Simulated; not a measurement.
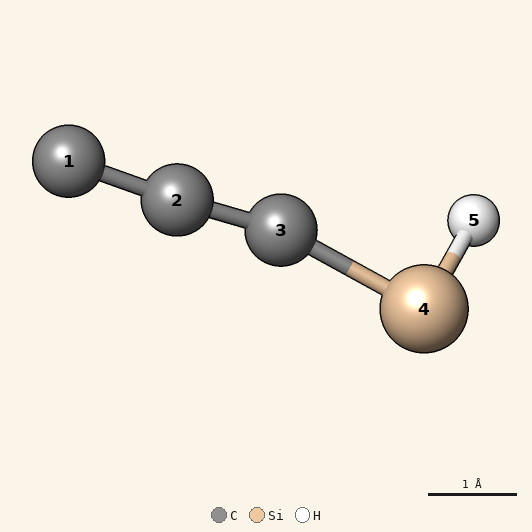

Orthographic view with a scale bar. Charge +1, singlet. The computed structure is the end point of a PBE-D4/def2-SVP optimisation. No frequency run is at hand to confirm it as a minimum.

Write Cartesian coordinates in Å in the frame of the picture: x to the right, y up, z towards the viewer, origin at the mean of the atomic positions.

```xyz
5
C3HSi
C   -2.46   0.72   0.73
C   -1.22   0.27   0.42
C   -0.04  -0.07   0.07
Si   1.58  -0.96  -0.11
H    2.15   0.04  -1.12
```

Run time: the run behind this (5 atoms in its input) needed 7.5 s (wall time) on 2 threads of AMD EPYC 7B13. The host was shared, so the time is rough. The program was a development build.
